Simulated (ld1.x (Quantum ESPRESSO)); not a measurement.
# Pseudopotential generation, with input and output: C

System: carbon (C, Z = 6), core [He], reference valence 2s2 2p1 (an ion of charge +1), valence charge 4.
Method: PAW potential, PW91, fully relativistic, made with ld1.x (Quantum ESPRESSO) 7.5.

Outcome:

| quantity | value |
| --- | --- |
| outcome | ended with an error |
| hardware | 1 CPU thread, shared host |
| wall time | 1.1 s |

What went wrong:

The generator stopped with the message “new_paw_hamiltonian: negative rho”. In words: the spherical valence density built from the smooth waves and the augmentation charge turned negative at some radius.

Input:
```
 &input
   title='C', zed=6., rel=2, dft='PW91', iswitch=3,
   config='[He] 2s2 2p1', rel_dist='average',
   nld=3, rlderiv=3.40, eminld=-4.0, emaxld=5.0, deld=0.02
 /
 &inputp
   pseudotype=3, lpaw=.true., tm=.true., lloc=-1, rcloc=2.75,
   nlcc=.true., new_core_ps=.true.,
   which_augfun='BESSEL', rmatch_augfun=0.55,
   file_pseudopw='C.UPF', file_wfcaegen='ae.wfc', file_wfcncgen='nc.wfc', file_beta='beta', file_chi='chi', file_wfcusgen='us.wfc'
 /
4
2S  1  0   2.00   0.00  0.60  0.80  0.0
2S  1  0   0.00   2.70  0.60  0.80  0.0
2P  2  1   1.00   0.00  2.90  3.15  0.0
2P  2  1   0.00   3.90  2.90  3.15  0.0
 &test
   configts(1)='2s2 2p1'
 /
```

Launched with:
```bash
ld1.x < C.in > C.out
```

Log:
```
     Program LD1 v.7.5
     --------------------------- All-electron run ----------------------------

     C
     dirac relativistic calculation

     atomic number is  6.00
     dft =PW91   lsd =0 sic =0 latt =0  beta=0.20 tr2=1.0E-14
     Exchange-correlation= PW91
                           (   1   4   2   2   0   0   0)
     mesh =1073 r(mesh) = 100.30751 a.u. xmin = -7.00 dx = 0.01250
     1 Ry =  13.60569312 eV, c = 137.03599908

     n l j   nl                  e(Ry)          e(Ha)          e(eV)
     Spin orbit split results
     1 0 0.5 1S 1( 2.00)       -21.2226       -10.6113      -288.7479
     2 0 0.5 2S 1( 2.00)        -1.8975        -0.9487       -25.8168
     2 1 0.5 2P 1( 0.33)        -1.2559        -0.6279       -17.0869
     2 1 1.5 2P 1( 0.67)        -1.2550        -0.6275       -17.0751
     Averaged results
     1 0     1S 1( 2.00)       -21.2226       -10.6113      -288.7479
     2 0     2S 1( 2.00)        -1.8975        -0.9487       -25.8168
     2 1     2P 1( 1.00)        -1.2553        -0.6276       -17.0790

     final scf error:  7.3E-15 reached in  20 iterations

     Etot =     -74.791427 Ry,     -37.395714 Ha,   -1017.589207 eV

     Ekin =      74.632720 Ry,      37.316360 Ha,    1015.429883 eV
     Encl =    -169.814293 Ry,     -84.907147 Ha,   -2310.441164 eV
     Eh   =      29.974208 Ry,      14.987104 Ha,     407.819874 eV
     Exc  =      -9.584062 Ry,      -4.792031 Ha,    -130.397800 eV

     normalization and overlap integrals

     s(1S/1S) =  1.000000  <r> =   0.2705  <r2> =    0.0991  r(max) =   0.1730
     s(2S/2S) =  1.000000  <r> =   1.4622  <r2> =    2.5491  r(max) =   1.1714
     s(2P/2P) =  1.000000  <r> =   1.5037  <r2> =    2.8396  r(max) =   1.1005
     s(2P/2P) =  1.000000  <r> =   1.5046  <r2> =    2.8426  r(max) =   1.1143

     ------------------------ End of All-electron run ------------------------

     --------------------- Generating PAW atomic setup --------------------

      Generating local potential from pseudized AE potential:
      Matching radius rcloc =   2.7500

      Local pseudo, rcloc= 2.741 Estimated cut-off energy=     3.06 Ry

      Computing core charge for nlcc:

       r > 0.54 : true rho core
      Core charge pseudized with two Bessel functions
      Integrated core pseudo-charge :   1.09

     Fully relativistic calculation: |psi|^2

     Wfc 2S LC norm =  0.99994933 SC norm =  0.00005061 missing  0.00000007
     Speed at rcutus      1.533 a.u.,  v/c =  0.011190,  (v/c)^2 =  0.00012522

     Wfc 2P LC norm =  0.99995841 SC norm =  0.00004154 missing  0.00000005
     Speed at rcutus      0.144 a.u.,  v/c =  0.001053,  (v/c)^2 = -0.00000111

     Wfc 2P LC norm =  0.99995844 SC norm =  0.00004135 missing  0.00000020
     Speed at rcutus      0.144 a.u.,  v/c =  0.001053,  (v/c)^2 = -0.00000111
      Wfc-us  2S rcutus= 0.805  Estimated cut-off energy=   183.80 Ry
      Wfc-us  2S rcutus= 0.805  Estimated cut-off energy=    67.89 Ry
      Wfc-us  2P rcutus= 3.184  Estimated cut-off energy=     8.35 Ry
      Wfc-us  2P rcutus= 3.184  Estimated cut-off energy=     8.35 Ry
      Wfc-us  2P rcutus= 3.184  Estimated cut-off energy=     6.77 Ry
      Wfc-us  2P rcutus= 3.184  Estimated cut-off energy=    16.53 Ry

     Required augmentation: BESSEL   radius:    0.550000
     Suggested rho cutoff for augmentation: 177.95 Ry

 %%%%%%%%%%%%%%%%%%%%%%%%%%%%%%%%%%%%%%%%%%%%%%%%%%%%%%%%%%%%%%%%%%%%%%%%%%%%%%
     Error in routine new_paw_hamiltonian (1):
     negative rho
 %%%%%%%%%%%%%%%%%%%%%%%%%%%%%%%%%%%%%%%%%%%%%%%%%%%%%%%%%%%%%%%%%%%%%%%%%%%%%%

     stopping ...
```

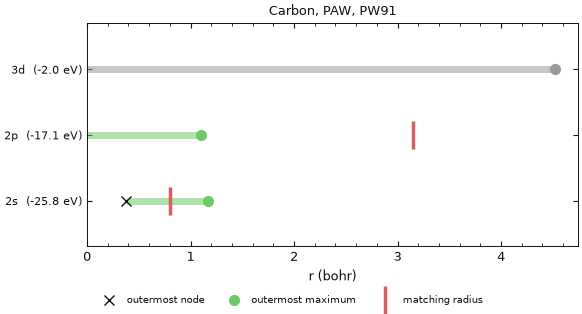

Fig. 1: Outer shells of the all-electron reference atom: each bar runs from the outermost node (or the nucleus) to the outermost maximum of u(r); the tick is the radius chosen for the pseudo-wave. Shells without a tick have no pseudo-wave of their own. Levels, nodes and maxima are from ld1.x, scalar-relativistic.

- Radii against the shells: 2s: 0.80 bohr, between node and maximum; 2p: 3.15 bohr, outside the maximum.
